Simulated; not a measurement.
# Ionisation potential and electron affinity of SnGe (honeycomb monolayer)

How far do hybrids and GW move each band edge of SnGe (honeycomb monolayer) on an absolute scale?

Calculated with an electronic-structure code; density functionals and G0W0, plane waves, PAW, Coulomb interaction cut off across the vacuum.

### Step 1. The structure

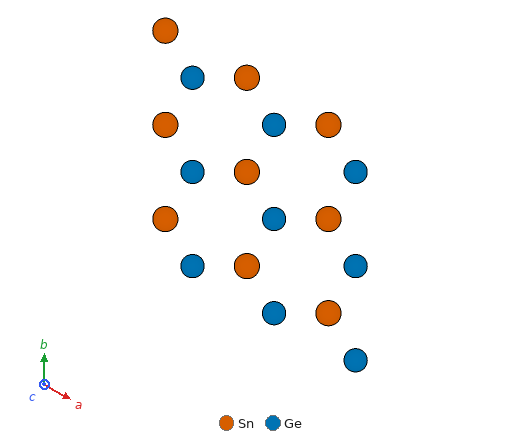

The cell as given, from above (tin orange, germanium blue). 3×3×1 cells are drawn.

The cell holds 2 atoms: 1 Sn and 1 Ge. Its edges and angles: a = 4.302 Å, b = 4.302 Å, c = 24.700 Å, α = 90.0°, β = 90.0°, γ = 120.0°. Vacuum lies along c.

The structure was relaxed with PBEsol. The runs that relaxed it are not among those shown. The Coulomb interaction is cut off across the vacuum.

### Step 2. PBEsol, 6×6×1 mesh

Levels along a band path, at the cheap level, show where the edges lie and whether the meshes to come will hold them.

This step: DFT, PBEsol, plane waves, PAW; PAW set soft_1.

File input.yaml:

```yaml
crystal:
  lattice:
    - [4.3015682182, 0.0, 0.0]
    - [-2.1507841091, 3.725267353, 0.0]
    - [0.0, 0.0, 24.7]
  atoms:
    - { symbol: Sn, position: [0.3333333333, 0.6666666667, 0.484847451] }
    - { symbol: Ge, position: [0.6666666667, 0.3333333333, 0.515152549] }
  periodic: [true, true, false]
kpoints:
  mp_grid: { grid: [6, 6, 1] }
  band_path:
    path:
      - [0, 0, 0]
      - [0.5, 0, 0]
      - [0.3333333333333, 0.3333333333333, 0]
      - [0, 0, 0]
    npoints: 10
hamiltonian:
  xc: pbesol
  pseudopotentials: { kind: paw, paw: { folder: soft_1 }, xc_functional: pbe }
scf:
  occupations: { method: fermi_dirac, width: 0.02 }
  n_extra_bands: 4
output:
  eigenvalues: true
  write_density: true
  write_potential: true
  elf: true
  volumetric_format: npy
```

The run is started by

```
dft run input.yaml --threads 8 --pin off --max-ram 17510MiB --backend cpu --events-out ev --progress --plain --runs-dir out
```

Numbers of over 12 decimals in the logs are rounded to 6 here.

The program printed:

```text
scf.n_extra_bands = 4 over 14 filled bands (N_el = 28.0): the run solves 18 bands
Engine: dft, aarch64-unknown-linux-gnu
Pseudopotentials: kind: paw
Pseudopotential: Sn, paw, valence charge 14, recommended cutoff 420 eV (normal), soft_1/Sn.paw
Pseudopotential: Ge, paw, valence charge 14, recommended cutoff 420 eV (normal), soft_1/Ge.paw
Functional definition: PBEsol
  exchange = pbesol_x
  correlation = pbesol_c
Crystal: 2 atoms, lattice volume = 395.805 Å³
Basis set: ecut = 420 eV, 7673 PW (Γ)
Bands: 18, of which v1, the nominal top of the filled ones, is band 14 counted from 1 (13 counted from 0)
Symmetry: 6 space group operations
Space group: P3m1 (ITA 156), of the structure as read, at distance tolerance 7.3e-5 Å
k-points: 7 of 36 (time reversal used)
Non-local potential: Sn, projectors of the file, l = 0: 2, l = 1: 2, l = 2: 2, l = 3: 1
Non-local potential: Ge, projectors of the file, l = 0: 2, l = 1: 2, l = 2: 3, l = 3: 1
PAW form: soft (Blöchl's): semilocal exchange-correlation on the pseudo side does not see the compensation charge
PAW frozen core: Sn, regenerated for the run's functional, and the local potential with it (the file was generated under x = pbe(κ = 0.804, μ = 0.219515), c = pbe(β = 0.066725))
PAW frozen core: Ge, regenerated for the run's functional, and the local potential with it (the file was generated under x = pbe(κ = 0.804, μ = 0.219515), c = pbe(β = 0.066725))
PAW one-centre angular grid: Sn, 590 points (default); XC on 64 Gauss nodes
PAW one-centre angular grid: Ge, 590 points (default); XC on 64 Gauss nodes
Initial density: superposition of atomic densities (neutral atoms: chi_scale 0, normalization atom)
Initial wavefunctions: pseudopotential atomic-orbital guess
Functional: x = pbesol(κ = 0.804, μ = 0.123457), c = pbesol(β = 0.046)
iter 1 solved again at ethr=2.79e-3 eV; its pass at ethr=3.10e-3 eV (dr2=7.80e-1 eV) is discarded
SCF iter   1: F=—  HF=-10202.365885 eV  |F-HF|=—  |Δ(HF+E_count)|=         —  Δρ=1.06e-2  dr2=7.92e-1  ethr=2.79e-3  ⟨swp⟩=1.0  Hψ=1117  notcnv=0
preconditioner: auto → Resta (q_TF=auto, 1.755 Å⁻¹)  ε∞=1.4  [insulator: Δε(μ)=0.354 eV  Ē_g=8.114 eV  σ=0.020 eV  W_gap=1.00  n_scr=30 (ndim 8)  ℏωp=5.3 eV  f_vac=0.777  D(μ)=0.00/eV (n_scr^D=0)  ε∞_Penn≈1.4  vacuum switching on, ρ_ref=4.8e-3 e/Å³]
SCF iter   2: F=—  HF=-10202.211219 eV  |F-HF|=—  |Δ(HF+E_count)|=   1.55e-1  Δρ=5.62e-3  dr2=3.74e-1  ethr=2.79e-3  ⟨swp⟩=4.1  Hψ=282  notcnv=0
preconditioner: auto → LDOS  [metal: Δε(μ)=0.022 eV  Ē_g=7.881 eV  σ=0.020 eV  W_gap=0.27  n_scr=30 (ndim 8)  ℏωp=5.3 eV  f_vac=0.783  D(μ)=2.58/eV (n_scr^D=8)  β→1.0]
SCF iter   3: F=—  HF=-10202.149654 eV  |F-HF|=—  |Δ(HF+E_count)|=   6.16e-2  Δρ=1.87e-3  dr2=3.51e-2  ethr=1.34e-3  ⟨swp⟩=3.0  Hψ=211  notcnv=0
SCF iter   4: F=—  HF=-10202.149204 eV  |F-HF|=—  |Δ(HF+E_count)|=   4.50e-4  Δρ=4.75e-4  dr2=7.97e-4  ethr=1.25e-4  ⟨swp⟩=5.0  Hψ=309  notcnv=0
SCF iter   5: F=—  HF=-10202.149298 eV  |F-HF|=—  |Δ(HF+E_count)|=   9.43e-5  Δρ=2.36e-4  dr2=2.02e-4  ethr=2.85e-6  ⟨swp⟩=3.1  Hψ=310  notcnv=0
SCF iter   6: F=—  HF=-10202.149163 eV  |F-HF|=—  |Δ(HF+E_count)|=   1.35e-4  Δρ=9.17e-5  dr2=3.91e-5  ethr=7.21e-7  ⟨swp⟩=2.6  Hψ=259  notcnv=0
SCF iter   7: F=—  HF=-10202.149104 eV  |F-HF|=—  |Δ(HF+E_count)|=   5.95e-5  Δρ=1.89e-5  dr2=2.28e-6  ethr=1.40e-7  ⟨swp⟩=2.6  Hψ=247  notcnv=0
SCF iter   8: F=—  HF=-10202.149104 eV  |F-HF|=—  |Δ(HF+E_count)|=   1.16e-7  Δρ=4.86e-6  dr2=1.75e-7  ethr=8.15e-9  ⟨swp⟩=2.7  Hψ=248  notcnv=0
SCF iter   9: F=-10202.149104 eV  HF=-10202.149104 eV  |F-HF|=1.21e-9  |Δ(HF+E_count)|=   4.45e-8  Δρ=9.46e-7  dr2=4.81e-9  ethr=3.57e-10  ⟨swp⟩=7.4  Hψ=515  notcnv=0
SCF 1 converged in 9 iterations: F = -10202.149104 eV  dr2 = 4.81e-9
[...]
NSCF: frozen V_eff on 31 k-points
WARN: The output density's exchange-correlation potential varies sharply where the density is thin. Do not read a vacuum level from v_tot or v_xc, or from such a field of the output density. On a cell that repeats whose density bears no net charge and no dipole along the vacuum's axis use v_es (v_loc + v_h of the components); under efield.dipole_correction with no amplitude use v_es + v_field, which holds any externa [...]
SCF converged after 9 iterations
Free energy (F): -10202.149104 eV
Harris-Foulkes:  -10202.149104 eV  (|F-HF|=1.21e-9)
Internal energy: -10202.148919 eV  (E = F + TS)
E sigma→0 (E₀):  -10202.149011 eV
Entropy (-TS):   -0.000185 eV (-0.093 meV/atom)
Fermi energy:    -4.402130 eV
--- Per-component energies (eV) ---
  E_band       = -614.131461
  E_kinetic    = 259.474601
  E_local      = -27592.190780  (includes V_loc(G=0)·N_el)
  E_nonlocal   = 364.310827
  E_hartree    = 13554.445163
  E_xc         = -194.388648
  E_vxc        = -143.527960  (∫ρ·V_xc dr)
  E_paw        = -6265.946302  (= ΣΔE_a)
  E_vpaw       = -611.086609  (= ΣTr[D̂ρ^β])
  E_aug_tail   = 0.000309  (compensation charges beyond the density's cutoff)
  E_ewald      = 9670.943134
  E_core_change = 1.202777  (= ΣΔE_core)
  E_smearing   = -0.000185  (= −TS)
  E_closure    = 0.000000  (closes the sum)
  Σ components = -10202.149104   (vs F -10202.149104, Δ=0.00e0)
--- Band table (eV; the first three rows and the last of 7) ---
  k-point 0: bands = [... 10 lower, -14.8112, -7.7138, -4.7078, -4.7078, -4.0230, -2.1571, -0.7435, -0.7435]
  k-point 1: bands = [... 10 lower, -14.5394, -8.1461, -6.2083, -5.1978, -2.6422, -2.1067, -0.6544, 0.0925]
  k-point 2: bands = [... 10 lower, -13.7690, -9.9229, -6.0210, -5.8827, -3.1609, -2.4539, 0.0001, 0.9666]
  k-point 6: bands = [... 10 lower, -12.4489, -11.5683, -7.7224, -4.5012, -4.3030, -0.3598, 1.1202, 1.1802]
```

Wall time 2.4 s (8 threads of Arm Neoverse V2, shared host); peak memory 0.64 GiB.

The column dr2 measures how far the density is from self-consistency, as an energy; F and HF (Harris–Foulkes) agree once it is small.

Numbers from this step:

```
filled bands                    : 14
gap                             : 0.1982 eV
valence top at                  : K
conduction bottom at            : K
least direct gap                : 0.1982 eV
cell height                     : 24.7 Å
thickness between outer atoms   : 0.7485 Å
ionisation potential (top face) : 4.649 eV
electron affinity (top face)    : 4.451 eV
```

The gap is direct, at (0.333, 0.333, 0.000).

Table of planar mean of the electrostatic potential energy by height above the sheet's middle:

```
height above the sheet's middle (Å)  planar mean of the electrostatic potential energy (eV)
                                 -6                                                  -0.148
                                 -4                                                  -0.151
                                 -2                                                  -0.715
                                  0                                                   -12.5
                                  2                                                  -0.274
                                  4                                                   0.146
                                  6                                                   0.148
```

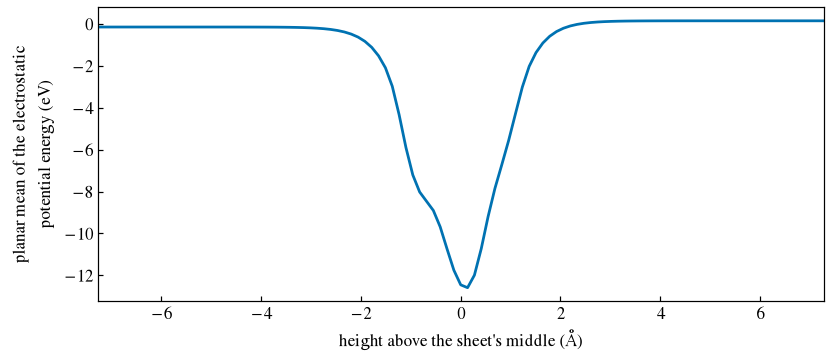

Planar mean of the electrostatic potential energy against height above the sheet's middle.

### Step 3. r2SCAN, 6×6×1 mesh

r2SCAN sits between gradient functionals and hybrids in what it does to gaps, at little more than semilocal cost.

This step: DFT, r2SCAN, plane waves, PAW; PAW set soft_1.

File input.yaml:

```yaml
crystal:
  lattice:
    - [4.3015682182, 0.0, 0.0]
    - [-2.1507841091, 3.725267353, 0.0]
    - [0.0, 0.0, 24.7]
  atoms:
    - { symbol: Sn, position: [0.3333333333, 0.6666666667, 0.484847451] }
    - { symbol: Ge, position: [0.6666666667, 0.3333333333, 0.515152549] }
  periodic: [true, true, false]
kpoints:
  mp_grid: { grid: [6, 6, 1] }
  band_path:
    path: [[0.0, 0.0, 0.0], [0.5, 0.0, 0.0], [0.3333333333, 0.3333333333, 0.0]]
    npoints: 1
hamiltonian:
  xc: r2scan
  pseudopotentials: { kind: paw, paw: { folder: soft_1 } }
scf:
  occupations: { method: fixed }
  n_extra_bands: 4
output:
  eigenvalues: true
```

The program printed:

```text
[...]
Crystal: 2 atoms, lattice volume = 395.805 Å³
Basis set: ecut = 500 eV, 10069 PW (Γ), exchange–correlation on 128×128×768 points (64 copies of the dense FFT grid, shifted against one another)
Bands: 18, of which v1, the nominal top of the filled ones, is band 14 counted from 1 (13 counted from 0)
Symmetry: 6 space group operations
[...]
k-points: 7 of 36 (time reversal used)
[...]
SCF iter   8: F=-10340.426610 eV  HF=-10340.426610 eV  |F-HF|=1.08e-7  |Δ(HF+E_count)|=   3.02e-7  Δρ=3.68e-6  dr2=6.23e-8  dr2_τ=1.09e-9  ethr=3.57e-10  ⟨swp⟩=12.9  Hψ=947  notcnv=0
SCF 1 converged in 8 iterations: F = -10340.426610 eV  dr2 = 6.23e-8
[...]
NSCF: frozen V_eff on 3 k-points
SCF converged after 8 iterations
Free energy (F): -10340.426610 eV
[...]
Internal energy: -10340.426610 eV  (E = F + TS)
E sigma→0 (E₀):  -10340.426610 eV
Fermi energy:    -4.592817 eV
[...]
--- Band table (eV; the first three rows and the last of 7) ---
  k-point 0: bands = [... 10 lower, -15.3171, -7.8893, -4.8379, -4.8379, -3.7449, -2.0123, -0.5695, -0.5695]
  k-point 1: bands = [... 10 lower, -15.0310, -8.2871, -6.3651, -5.3475, -2.4384, -1.9568, -0.3738, 0.2870]
  k-point 2: bands = [... 10 lower, -14.2207, -10.1461, -6.1755, -6.0650, -3.0617, -2.2694, 0.3078, 1.2009]
  k-point 6: bands = [... 10 lower, -12.8503, -11.8582, -7.9358, -4.5928, -4.3472, -0.1025, 1.4886, 1.5896]
```

Wall time 3.3 s (8 threads); peak memory 1.3 GiB.

This step gave:

* gap: 0.2456 eV
* valence top at: K
* conduction bottom at: K
* least direct gap: 0.2456 eV
* cell height: 24.70 Å
* thickness between outer atoms: 0.7485 Å
* ionisation potential (top face): 4.767 eV
* electron affinity (top face): 4.522 eV

The gap stands +0.05 eV against PBEsol.

### Step 4. HSE06, 3×3×1 mesh

HSE06 mixes in a quarter of exact exchange at short range. Exchange couples all pairs of k points, which makes a full band path dear, so levels are read on the mesh and at chosen points.

This step: DFT, HSE06, plane waves, PAW; PAW set soft_1.

Changes to input.yaml since step 3:

```diff
@@ -10,3 +10,3 @@
 kpoints:
-  mp_grid: { grid: [6, 6, 1] }
+  mp_grid: { grid: [3, 3, 1] }
   band_path:
@@ -15,3 +15,3 @@
 hamiltonian:
-  xc: r2scan
+  xc: hse06
   pseudopotentials: { kind: paw, paw: { folder: soft_1 } }
@@ -20,2 +20,3 @@
   n_extra_bands: 4
+  convergence: { dr2_threshold: 1.0e-10 }
 output:
```

The program printed:

```text
[...]
davidson cushion auto → on  (no smearing: the cushion is to keep the highest requested band from converging to the state above it; pin scf.eigensolver.cushion to override)
Crystal: 2 atoms, lattice volume = 395.805 Å³
Basis set: ecut = 420 eV, 7673 PW (Γ)
Bands: 18, of which v1, the nominal top of the filled ones, is band 14 counted from 1 (13 counted from 0)
Symmetry: 6 space group operations
[...]
k-points: 3 of 9 (time reversal used)
[...]
Internal energy: -10322.683914 eV  (E = F + TS)
E sigma→0 (E₀):  -10322.683914 eV
Fermi energy:    -4.499385 eV
[...]
--- Band table (eV) ---
  k-point 0: bands = [... 10 lower, -16.0019, -8.0881, -4.9945, -4.9945, -3.4541, -1.9224, -0.2387, -0.2375]
  k-point 1: bands = [... 10 lower, -14.8315, -10.5193, -6.2487, -6.2268, -2.7893, -2.0127, 0.1470, 0.9968]
  k-point 2: bands = [... 10 lower, -13.3108, -12.4171, -8.1731, -4.4994, -4.1478, -0.0158, 1.6700, 1.9005]
  the weakly bound empty levels are not read free of the cell's end (exact_exchange)
[key lines of the parts left out:]
Free energy (F): -10322.683914 eV
```

It took 14 s on 8 threads; peak memory 0.98 GiB; 75 s of CPU time.

This step gave:

* gap: 0.3516 eV
* valence top at: K
* conduction bottom at: K
* least direct gap: 0.3516 eV
* ionisation potential (top face): 4.788 eV
* electron affinity (top face): 4.437 eV

The gap stands +0.15 eV against PBEsol.

### Step 5. PBE0, 3×3×1 mesh

PBE0 differs from HSE06 by long-range exchange, so the pair shows what that tail is worth.

This step: DFT, PBE0, plane waves, PAW; PAW set soft_1.

Changes to input.yaml since step 4:

```diff
@@ -15,3 +15,3 @@
 hamiltonian:
-  xc: hse06
+  xc: pbe0
   pseudopotentials: { kind: paw, paw: { folder: soft_1 } }
@@ -20,4 +20,7 @@
   n_extra_bands: 4
-  convergence: { dr2_threshold: 1.0e-10 }
 output:
   eigenvalues: true
+  write_density: true
+  write_potential: true
+  elf: true
+  volumetric_format: npy
```

The program printed:

```text
[...]
Crystal: 2 atoms, lattice volume = 395.805 Å³
Basis set: ecut = 420 eV, 7673 PW (Γ)
Bands: 18, of which v1, the nominal top of the filled ones, is band 14 counted from 1 (13 counted from 0)
Symmetry: 6 space group operations
[...]
k-points: 3 of 9 (time reversal used)
[...]
Internal energy: -10321.915962 eV  (E = F + TS)
E sigma→0 (E₀):  -10321.915962 eV
Fermi energy:    -4.817822 eV
[...]
--- Band table (eV) ---
  k-point 0: bands = [... 10 lower, -16.4394, -8.5131, -5.3530, -5.3530, -3.1171, -1.5884, -0.0982, 0.1266]
  k-point 1: bands = [... 10 lower, -15.2669, -10.9277, -6.6197, -6.5878, -2.4554, -1.6684, 0.4363, 1.1689]
  k-point 2: bands = [... 10 lower, -13.7424, -12.8409, -8.5579, -4.8178, -3.8454, 0.3281, 2.0088, 2.2773]
  the weakly bound empty levels are not read free of the cell's end (exact_exchange)
[key lines of the parts left out:]
Free energy (F): -10321.915962 eV
```

Run time: 14 s. Hardware: 8 threads; peak memory 0.98 GiB.

This step gave:

* gap: 0.9724 eV
* valence top at: K
* conduction bottom at: K
* least direct gap: 0.9724 eV
* ionisation potential (top face): 5.111 eV
* electron affinity (top face): 4.139 eV

The gap stands +0.77 eV against PBEsol.

### Step 6. G0W0@PBEsol, 140 bands, 6×6×1 mesh

Now the one-shot GW correction: screening in the RPA, then the self-energy of the levels asked for. This step takes PAW set soft_1 files.

This step: G0W0 on PBEsol, plane waves, PAW; PAW set soft_1.

File input.yaml:

```yaml
crystal:
  lattice:
    - [4.3015682182, 0.0, 0.0]
    - [-2.1507841091, 3.725267353, 0.0]
    - [0.0, 0.0, 24.7]
  atoms:
    - { symbol: Sn, position: [0.3333333333, 0.6666666667, 0.484847451] }
    - { symbol: Ge, position: [0.6666666667, 0.3333333333, 0.515152549] }
  periodic: [true, true, false]
kpoints:
  mp_grid: { grid: [6, 6, 1] }
hamiltonian:
  xc: pbesol
  pseudopotentials: { kind: paw, paw: { folder: soft_1 }, xc_functional: pbe }
scf:
  occupations: { method: fixed }
gw:
  n_empty_bands: 126
  ecut_chi: 27.0
  qp_bands: [v2, c2]
  qp_kpoints: band_edges
  screening: { model: contour_deformation }
```

The program printed:

```text
[...]
Crystal: 2 atoms, lattice volume = 395.805 Å³
Basis set: ecut = 420 eV, 7673 PW (Γ)
Bands: 18, of which v1, the nominal top of the filled ones, is band 14 counted from 1 (13 counted from 0)
Symmetry: 6 space group operations
[...]
k-points: 7 of 36 (time reversal used)
[...]
5    16     -1.2976    -7.6816    -3.9439   -11.9675  0.5891    -0.8654    -0.9555  root ?
     6    13     -7.7227   -13.8866     2.7379   -11.3481  0.4764    -7.5347    -7.5234  root ?
     6    14     -4.5012   -11.0926     0.2923   -11.0152  0.5679    -4.2963    -4.2863  root ?
     6    15     -4.3037    -8.3449    -2.1649   -10.7467  0.5721    -4.0486    -4.0666  root ?
     6    16     -0.3604    -3.9164    -3.5836    -7.5418  0.6119    -0.3184    -0.3187  root
[key lines of the parts left out:]
SCF converged after 8 iterations
Free energy (F): -10202.149072 eV
Fermi energy:    -4.501201 eV
```

It took 15 s on 8 threads; peak memory 1.9 GiB.

This step gave:

```
bands summed                                 : 140
plane waves in the screening matrix          : 123
G0W0 gap on the mesh                         : 0.2196 eV
k of the valence top                         : 0.3333, 0.3333, 0
k of the conduction bottom                   : 0.3333, 0.3333, 0
starting gap on the mesh                     : 0.1975 eV
least direct G0W0 gap on the computed points : 0.2196 eV
```

The gap on the mesh goes from 0.20 eV to 0.22 eV, a correction of +0.02 eV. The program marks an edge row as in doubt. Between the two edge states, bare exchange in place of the xc potential would open the gap by 2.48 eV, and correlation takes back 2.46 eV.

(Part 1 of 2 ends here.)

[Paths, hosts, dates, memory and timing lines, banners, echoed tables and standing remarks are left out of the program output.]

[Logs are printed without paths, hosts, clocks, repeated set-up lines and the standing remarks that a program may print on its own settings, such as how far it seeks lower states.]

[Runs of the session that timed out or met a known fault of the program may be left out.]

[Cells called generated may have been cut or substituted from an entry of the Crystallography Open Database or the Materials Project.]

[Hosts, paths, dates, database ids (printed as entryN), source tags and the programs' standing remarks are cut or masked in the printed files.]
